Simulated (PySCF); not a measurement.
**Geometry relaxation, with input and output: C3H10Si2**

System: C3H10Si2.
Method: PBE0-D3(BJ)/def2-SVP geometry optimisation, gas phase (PySCF 2.14.0).

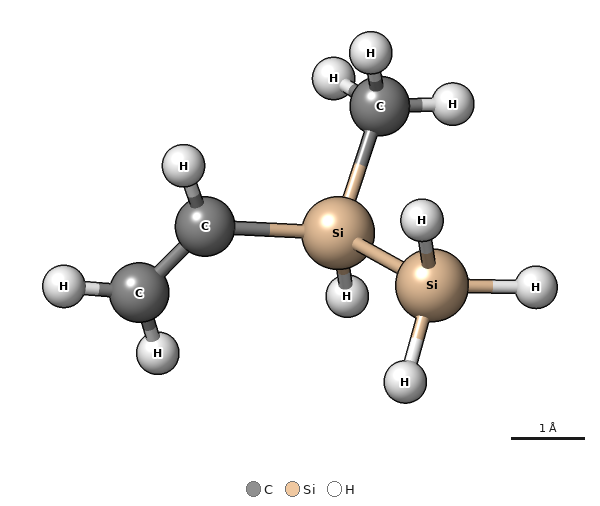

Fig. 1: The starting structure (ball-and-stick view, seen at a tilt). Bond lengths as drawn: C–C 1.32 Å, C–H 1.05 to 1.12 Å, C–Si 1.88 to 1.91 Å, H–Si 1.45 to 1.46 Å and Si–Si 2.34 Å.

### Summary

```tsv
quantity	value
outcome	converged
total energy	−698.646507 hartree
dipole moment	1.06 D
point group	C1
hardware	1 CPU thread, shared host
wall time	59 s
peak memory	0.54 GiB
```

### The input
```
{"job": {"xc": "PBE0", "basis": "def2-SVP", "d3": "d3bj", "grid": 1, "shake": 0.01, "kind": "geom"}, "charge": 0, "multiplicity": 1}
C     -1.894340    -1.779730    -0.451120
C     -1.207580    -0.925410     0.283440
Si     0.002990     0.345000    -0.400490
C     -0.242600     1.978730     0.549840
Si     2.210740    -0.372320    -0.124870
H     -1.857800    -1.736310    -1.534200
H     -2.584030    -2.483450    -0.034760
H     -1.291610    -0.976460     1.358570
H     -0.338660     0.588580    -1.784960
H     -1.304890     2.316210     0.465070
H      0.361800     2.762760     0.189460
H     -0.063200     1.861160     1.620640
H      2.534210    -0.604730     1.279240
H      2.482290    -1.606200    -0.828410
H      3.177340     0.614790    -0.594720
```

The first line tells a small driver script what to run in PySCF; the rest is the geometry in Å.

Launched with:
```bash
OMP_NUM_THREADS=1 python <driver script> task.json out
```

### The program's output
```
step   0  E = -698.63883636  max force = 0.032535
step   1  E = -698.64594055  max force = 0.007166
step   2  E = -698.64630064  max force = 0.002248
step   3  E = -698.64639716  max force = 0.001202
step   4  E = -698.64644236  max force = 0.001518
step   5  E = -698.64646786  max force = 0.000524
step   6  E = -698.64648548  max force = 0.000656
step   7  E = -698.64649697  max force = 0.000682
step   8  E = -698.64650740  max force = 0.000428
optimisation converged
```

### Trajectory as extended XYZ (Å, eV, eV/Å), 7 of the 9 frames kept, from step=0 to step=8
```
15
Properties=species:S:1:pos:R:3:forces:R:3 step=0 energy=-19010.93107
C    -1.8943   -1.7797   -0.4511   -0.2574   0.1878  -0.7313
C    -1.2076   -0.9254    0.2834    1.0225   0.6889   0.0099
Si    0.0030    0.3450   -0.4005   -0.3003   0.3568   1.2675
C    -0.2426    1.9787    0.5498   -1.6730  -1.2185   0.3100
Si    2.2107   -0.3723   -0.1249   -0.4573   0.3033  -0.0032
H    -1.8578   -1.7363   -1.5342    0.0758  -0.1180  -0.4461
H    -2.5840   -2.4834   -0.0348   -0.5468  -0.7126   0.4319
H    -1.2916   -0.9765    1.3586   -0.0995  -0.0761   0.7115
H    -0.3387    0.5886   -1.7850   -0.0740   0.0409  -1.0403
H    -1.3049    2.3162    0.4651    0.4376  -0.2307  -0.0986
H     0.3618    2.7628    0.1895    1.1325   1.2788  -0.6359
H    -0.0632    1.8612    1.6206    0.2061  -0.1140   0.2911
H     2.5342   -0.6047    1.2792    0.0076  -0.1035   0.7748
H     2.4823   -1.6062   -0.8284    0.1115  -0.8736  -0.5337
H     3.1773    0.6148   -0.5947    0.4147   0.5905  -0.3077
15
Properties=species:S:1:pos:R:3:forces:R:3 step=1 energy=-19011.12438
C    -1.7888   -1.7644   -0.3879   -0.0758  -0.0216   0.0147
C    -1.0962   -0.9073    0.3699   -0.0568   0.0912   0.1306
Si   -0.0233    0.4860   -0.2825   -0.0533  -0.1035  -0.2969
C    -0.4490    2.0932    0.5971    0.3209   0.3685  -0.0901
Si    2.2212   -0.1479   -0.0019    0.0294   0.0172   0.0944
H    -1.7541   -1.7223   -1.4819   -0.0198  -0.0012  -0.0274
H    -2.4361   -2.5369    0.0479    0.0937   0.0042  -0.0350
H    -1.1820   -1.0025    1.4640    0.0178  -0.0239  -0.0685
H    -0.2869    0.6361   -1.7629    0.0330  -0.0413   0.1839
H    -1.5000    2.3505    0.4044   -0.0762   0.0061   0.0162
H     0.1784    2.9366    0.2326   -0.1920  -0.3097   0.1120
H    -0.3045    2.0130    1.6856   -0.0037  -0.0274  -0.0063
H     2.4898   -0.3660    1.4604    0.0246  -0.0036  -0.0707
H     2.5004   -1.4310   -0.7283   -0.0251   0.0727   0.0306
H     3.1736    0.8989   -0.4983   -0.0167  -0.0278   0.0125
15
Properties=species:S:1:pos:R:3:forces:R:3 step=3 energy=-19011.13680
C    -1.8076   -1.7653   -0.3933    0.0553   0.0460  -0.0555
C    -1.1199   -0.9066    0.3689   -0.0188  -0.0028   0.0194
Si   -0.0411    0.4781   -0.2911   -0.0455  -0.0137   0.0448
C    -0.4238    2.1001    0.5896   -0.0577  -0.0555   0.0041
Si    2.2069   -0.1348    0.0138   -0.0117   0.0058   0.0109
H    -1.7922   -1.6958   -1.4872   -0.0235  -0.0201  -0.0037
H    -2.4090   -2.5762    0.0323   -0.0100   0.0067   0.0102
H    -1.1775   -1.0322    1.4587    0.0196  -0.0102   0.0342
H    -0.3036    0.6123   -1.7586    0.0045  -0.0039  -0.0494
H    -1.4758    2.3809    0.4213    0.0181   0.0017   0.0157
H     0.2132    2.9140    0.2188    0.0531   0.0618  -0.0316
H    -0.2619    2.0070    1.6744    0.0035  -0.0097   0.0036
H     2.4916   -0.3476    1.4689    0.0000  -0.0024   0.0143
H     2.4938   -1.4122   -0.7085    0.0147  -0.0183  -0.0125
H     3.1494    0.9144   -0.4896   -0.0015   0.0144  -0.0044
15
Properties=species:S:1:pos:R:3:forces:R:3 step=4 energy=-19011.13803
C    -1.8115   -1.7617   -0.3990   -0.0244  -0.0015   0.0171
C    -1.1248   -0.9104    0.3725    0.0219  -0.0062  -0.0455
Si   -0.0485    0.4726   -0.2919   -0.0046   0.0172   0.0623
C    -0.4148    2.0998    0.5870   -0.0591  -0.0780   0.0083
Si    2.2017   -0.1306    0.0193   -0.0046  -0.0067  -0.0159
H    -1.8091   -1.6878   -1.4928    0.0117   0.0227   0.0088
H    -2.4118   -2.5745    0.0246   -0.0067  -0.0152   0.0060
H    -1.1708   -1.0507    1.4614   -0.0034  -0.0025   0.0066
H    -0.3113    0.5998   -1.7604    0.0028  -0.0012  -0.0367
H    -1.4655    2.3899    0.4307    0.0059   0.0091   0.0044
H     0.2275    2.9072    0.2105    0.0454   0.0598  -0.0260
H    -0.2437    2.0024    1.6702    0.0080   0.0019   0.0027
H     2.4896   -0.3381    1.4746   -0.0069  -0.0005   0.0121
H     2.5002   -1.4073   -0.7014    0.0143  -0.0084  -0.0037
H     3.1353    0.9256   -0.4869   -0.0002   0.0096  -0.0007
15
Properties=species:S:1:pos:R:3:forces:R:3 step=5 energy=-19011.13873
C    -1.8200   -1.7591   -0.3990   -0.0270   0.0100   0.0045
C    -1.1254   -0.9148    0.3729    0.0126  -0.0106  -0.0072
Si   -0.0502    0.4678   -0.2926    0.0037   0.0151   0.0202
C    -0.4108    2.0965    0.5849   -0.0131  -0.0237  -0.0014
Si    2.2016   -0.1291    0.0210    0.0023  -0.0107  -0.0154
H    -1.8245   -1.6705   -1.4915    0.0032  -0.0044   0.0003
H    -2.4191   -2.5750    0.0210    0.0013   0.0000  -0.0004
H    -1.1641   -1.0616    1.4617    0.0048  -0.0021  -0.0058
H    -0.3122    0.5928   -1.7635    0.0040  -0.0031  -0.0012
H    -1.4608    2.3916    0.4345   -0.0007   0.0066  -0.0013
H     0.2346    2.9027    0.2050    0.0036   0.0084  -0.0010
H    -0.2346    1.9981    1.6674    0.0073   0.0070   0.0005
H     2.4865   -0.3336    1.4780   -0.0064   0.0003   0.0017
H     2.5128   -1.4043   -0.6986    0.0067   0.0051   0.0037
H     3.1287    0.9346   -0.4830   -0.0024   0.0023   0.0029
15
Properties=species:S:1:pos:R:3:forces:R:3 step=7 energy=-19011.13952
C    -1.8505   -1.7467   -0.3995   -0.0015   0.0100  -0.0035
C    -1.1227   -0.9269    0.3681   -0.0058  -0.0048   0.0173
Si   -0.0476    0.4561   -0.2955    0.0150  -0.0097  -0.0298
C    -0.4016    2.0855    0.5819    0.0245   0.0351   0.0008
Si    2.2079   -0.1254    0.0235    0.0019   0.0043   0.0046
H    -1.8775   -1.6403   -1.4900   -0.0075  -0.0068  -0.0035
H    -2.4518   -2.5606    0.0220    0.0032   0.0055  -0.0034
H    -1.1385   -1.0912    1.4550    0.0046  -0.0007  -0.0048
H    -0.3074    0.5811   -1.7679   -0.0016  -0.0004   0.0183
H    -1.4507    2.3881    0.4406   -0.0034  -0.0073  -0.0039
H     0.2456    2.8895    0.1958   -0.0237  -0.0283   0.0110
H    -0.2146    1.9892    1.6628   -0.0021   0.0038  -0.0019
H     2.4796   -0.3286    1.4836    0.0011  -0.0017  -0.0049
H     2.5522   -1.3918   -0.6961   -0.0055   0.0046   0.0006
H     3.1200    0.9582   -0.4661    0.0007  -0.0036   0.0032
15
Properties=species:S:1:pos:R:3:forces:R:3 step=8 energy=-19011.13980
C    -1.8664   -1.7361   -0.3995    0.0016   0.0061  -0.0019
C    -1.1189   -0.9329    0.3668   -0.0064   0.0063   0.0058
Si   -0.0428    0.4495   -0.2968    0.0133  -0.0102  -0.0117
C    -0.3986    2.0789    0.5805    0.0115   0.0220   0.0043
Si    2.2141   -0.1244    0.0248   -0.0011   0.0094   0.0112
H    -1.9076   -1.6183   -1.4884   -0.0036  -0.0042  -0.0015
H    -2.4709   -2.5475    0.0218   -0.0003   0.0011  -0.0014
H    -1.1224   -1.1074    1.4520    0.0043  -0.0056  -0.0006
H    -0.3039    0.5757   -1.7679   -0.0042   0.0001   0.0034
H    -1.4486    2.3787    0.4404   -0.0033  -0.0086  -0.0011
H     0.2452    2.8828    0.1911   -0.0069  -0.0067   0.0005
H    -0.2084    1.9865    1.6612   -0.0046  -0.0021  -0.0009
H     2.4805   -0.3302    1.4855    0.0030  -0.0028  -0.0025
H     2.5699   -1.3860   -0.6966   -0.0054  -0.0022  -0.0042
H     3.1213    0.9667   -0.4566    0.0021  -0.0026   0.0007
```

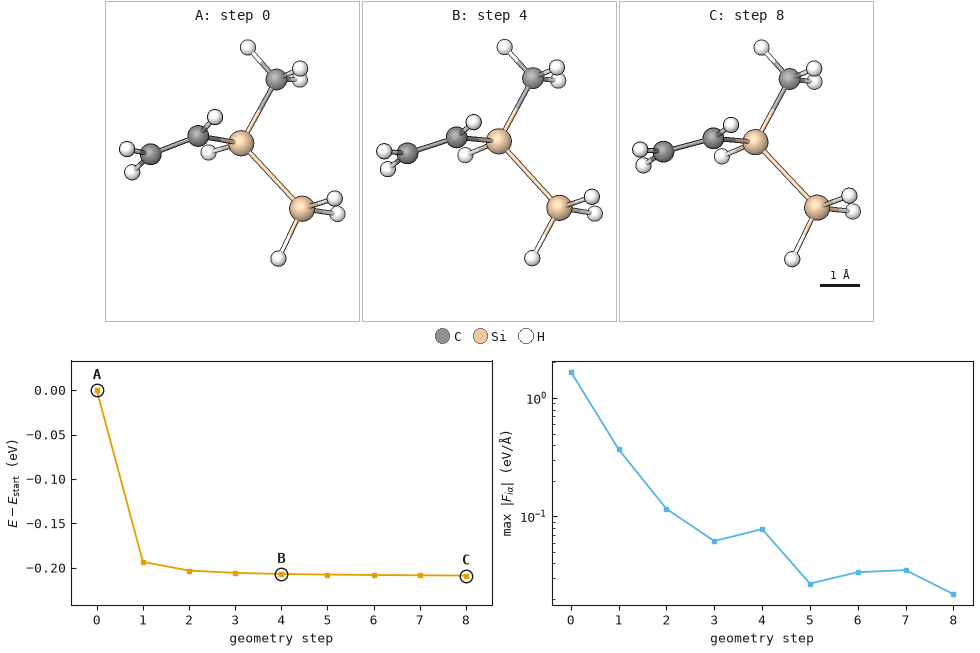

Fig. 2: Frames of the relaxation (ball-and-stick view, seen at a tilt) above the curves, on which the letters mark them (steps are counted from 0).

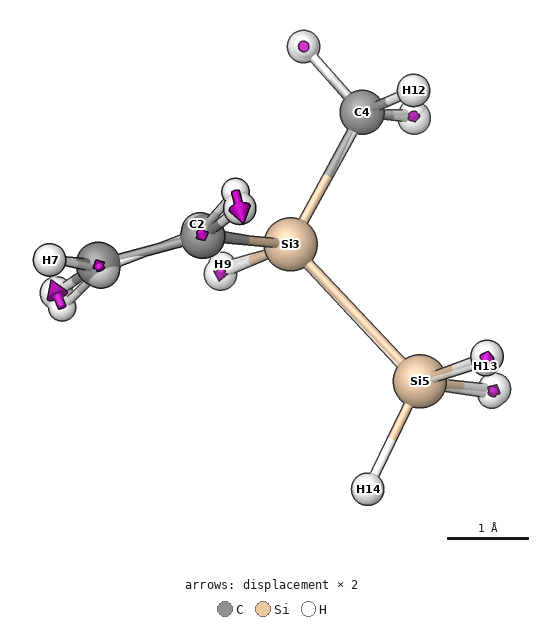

Fig. 3: Start (faint) and end (solid) with the displacements as pink arrows, magnified 2 times (ball-and-stick view, seen at a tilt). The two geometries are laid on each other by the best rigid fit. The energy falls by 0.209 eV in 8 geometry steps. Largest force component: 1.7 eV/Å at the start, 0.022 eV/Å at the end. The atom that moves furthest after the best rigid fit is H8 (0.24 Å). Largest moves by element: H 0.24 Å, C 0.08 Å, Si 0.04 Å. Distances before and after: Si3–H9 1.447 → 1.499 Å, C4–H11 1.054 → 1.101 Å, Si5–H13 1.460 → 1.499 Å, C1–H7 1.070 → 1.096 Å. Among the angles that change: Si5–Si3–H9 112.8° → 108.8°, C2–Si3–C4 108.3° → 111.4°, H10–C4–H12 105.2° → 108.2°. (Atoms are counted from 1 in the order of the input.)

Hardware: one thread of Arm Neoverse V1. The machine was shared with other jobs.
